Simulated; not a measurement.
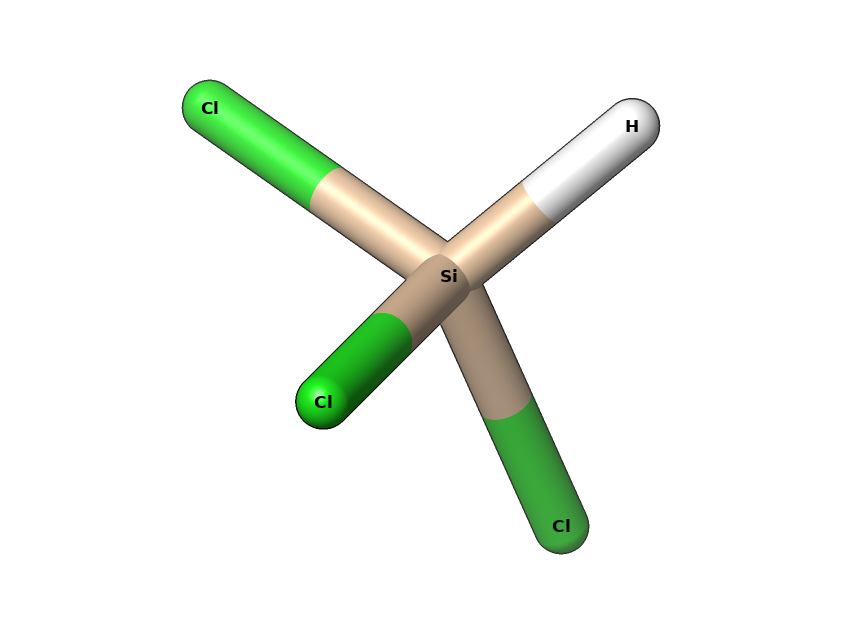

The picture shows a molecular structure as a stick model.

The computed structure is the end point of a PBE0-D4/def2-TZVP optimisation.

Question: What is the molecular formula?

Answer: Cl3HSi, 5 atoms: 3 chlorine, 1 hydrogen and 1 silicon.

Question: How many sets of symmetry-equivalent atoms are there?

Answer: 3: 1 H, 1 Si, 3 Cl.

Question: How many bonds of each kind are drawn?

Answer: 3 Cl–Si, 1 Si–H. Sticks follow a distance rule.

More results for the same structure follow; atom numbers are the same in all pictures, views and colours differ.

## Dipole moment

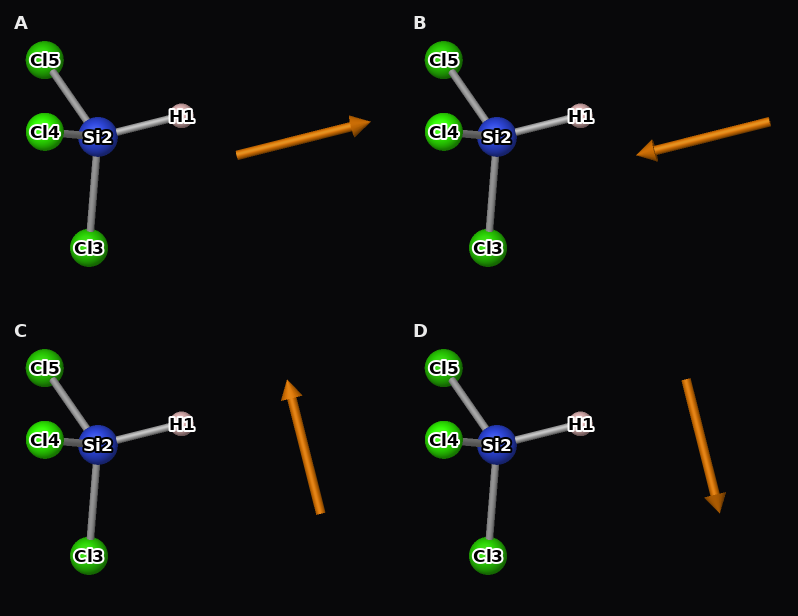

The same molecule four times, each with an arrow. Method: RKS PBE0-D4/def2-TZVP.

Question: Which arrow points along the dipole moment, from the negative to the positive end?

Answer: A. The dipole moment is 0.78 D; it points from the side of Cl3, Cl4, Cl5 to the side of H1 (the outermost atoms at the two ends).

## Charges

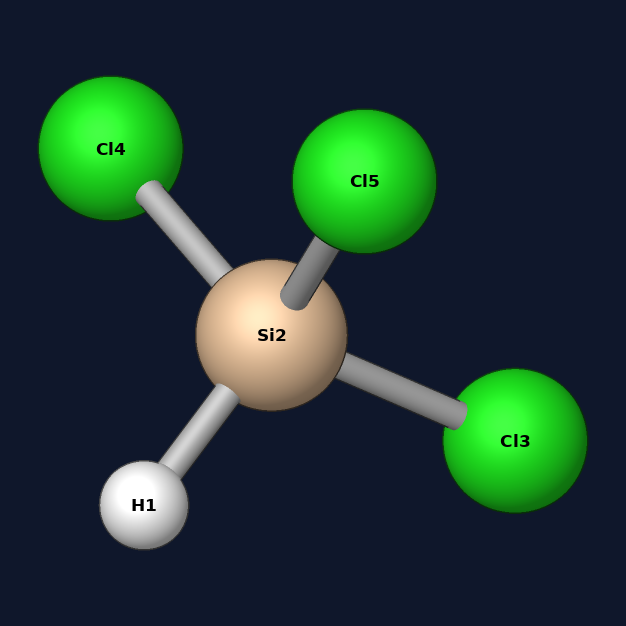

The questions are on Mulliken charges. Properties computed with RKS PBE0-D4/def2-TZVP.

List the Mulliken charges.

```csv
atom,value (e)
H1,0.01
Si2,0.55
Cl3,−0.19
Cl4,−0.19
Cl5,−0.19
```

## Vibrations

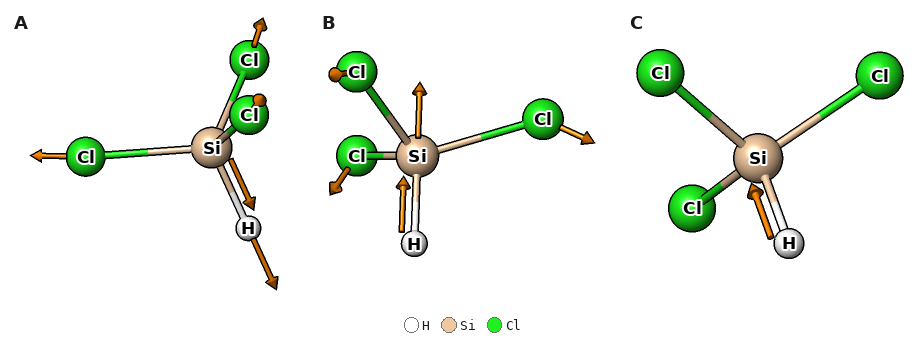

3 normal modes of one molecule or complex, as arrows. Harmonic vibrations computed with RKS PBE0-D4/def2-TZVP at a stationary point of the same level.

Question: Match the panels to the wavenumbers 250 cm⁻¹, 495 cm⁻¹, 2302 cm⁻¹.

Answer: A: 495 cm⁻¹
B: 250 cm⁻¹, angle bending
C: 2302 cm⁻¹, Si–H stretching

Mulliken values depend strongly on the basis set and can even reverse the polarity of a bond.

Wall times with 5 atoms in the input: PBE0-D4/def2-TZVP relaxation, 14 s; PBE0-D4/def2-TZVP vibrational analysis, 29 s. They ran on one NVIDIA H100 GPU, with 5 threads of AMD EPYC 7R13. Launch command: `dft run in.yaml --threads 5 --pin off --events-out ev --progress --plain --max-ram 66560MiB --backend cuda --devices 0, --max-vram 37GiB`. Each time covers all that its run computed. The hosts and some GPUs were shared with other jobs. The program was a development build.
